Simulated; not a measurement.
# HfF4 (SMILES F[Hf](F)(F)F): methods side by side

HfF4 has 5 atoms, charge 0, and is taken as a singlet. As SMILES, `F[Hf](F)(F)F`. Geometry: optimised at PBE0/def2-SVP.

Each level gives the adiabatic ionisation energy (to the doublet cation, shapes relaxed at PBE0/def2-SVP, no zero-point term) (eV). The values are calculated.

```json
{"level": "BLYP/def2-SVP (core potential)", "kind": "GGA", "program": "unnamed code", "value (eV)": "13.26", "less CCSD(T)/def2-SVP": "-0.66", "CPU time (all runs)": "47 s"}
{"level": "r2SCAN/def2-SVP (core potential)", "kind": "meta-GGA", "program": "unnamed code", "value (eV)": "13.57", "less CCSD(T)/def2-SVP": "-0.35", "CPU time (all runs)": "1.9 min"}
{"level": "B3LYP/def2-SVP (core potential)", "kind": "global hybrid", "program": "unnamed code", "value (eV)": "13.77", "less CCSD(T)/def2-SVP": "-0.15", "CPU time (all runs)": "15 s"}
{"level": "CAM-B3LYP/def2-SVP (core potential)", "kind": "range-separated hybrid", "program": "unnamed code", "value (eV)": "13.93", "less CCSD(T)/def2-SVP": "+0.01", "CPU time (all runs)": "17 s"}
{"level": "wB97M-V/def2-SVP (core potential)", "kind": "range-separated hybrid", "program": "unnamed code", "value (eV)": "13.88", "less CCSD(T)/def2-SVP": "-0.04", "CPU time (all runs)": "80 s"}
{"level": "B2PLYP/def2-SVP (core potential)", "kind": "double hybrid", "program": "unnamed code", "value (eV)": "13.87", "less CCSD(T)/def2-SVP": "-0.05", "CPU time (all runs)": "26 s"}
{"level": "MP2/def2-SVP (core potential)", "kind": "perturbation theory", "program": "unnamed code", "value (eV)": "14.55", "less CCSD(T)/def2-SVP": "+0.63", "CPU time (all runs)": "13 s"}
{"level": "CCSD(T)/def2-SVP (core potential)", "kind": "coupled cluster or CI", "program": "unnamed code", "value (eV)": "13.92", "less CCSD(T)/def2-SVP": "0.00", "CPU time (all runs)": "75 s"}
```

CCSD(T)/def2-SVP (core potential) is the highest level here, not the true value. Spin-orbit coupling, which can split open shells on such heavy atoms by tenths of an eV, is left out. The values span 13.26 to 14.55 eV. Times are those of the runs behind each value, whatever else they computed, on shared processors: orders of magnitude only.

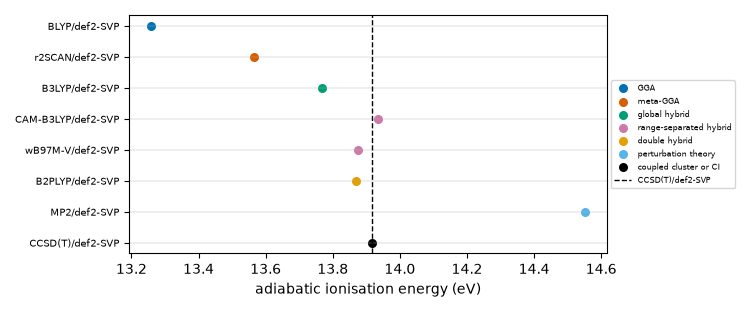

The values of the table, level by level.

Hardware used for the timed run behind this: one thread of Arm Neoverse N1. The host was shared, and the program was a development build.
